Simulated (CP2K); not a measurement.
# The N K edge of fumaronitrile in the gas phase

The N K edge of one free molecule of fumaronitrile (C₄H₂N₂), computed by linear-response time-dependent DFT in CP2K (PBE with 45 % exact exchange, aug-cc-pVDZ basis) at a relaxed geometry; the core level is corrected by the GW2X method. Each line is drawn as a Gaussian of 0.4 eV full width. The dashed line marks the ionisation threshold.

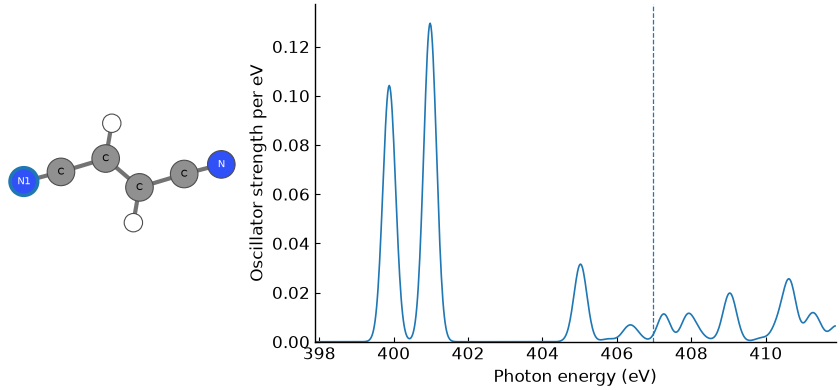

The first maximum lies at 399.9 eV, 7.1 eV below the threshold at 407.0 eV. N1 stands for two atoms with the same bonds; the curves are for one atom. Vibrations are left out, and the scale can be off by about 1 eV. Above the threshold the continuum is cut into single lines by the finite basis, so their positions mean little.

Measured cost: 18 s on 2 threads of Arm Neoverse V1, shared host (CP2K, core-level spectrum, PBEh(45%), all-electron, C4H2N2, 8 atoms, basis aug-cc-pVDZ).
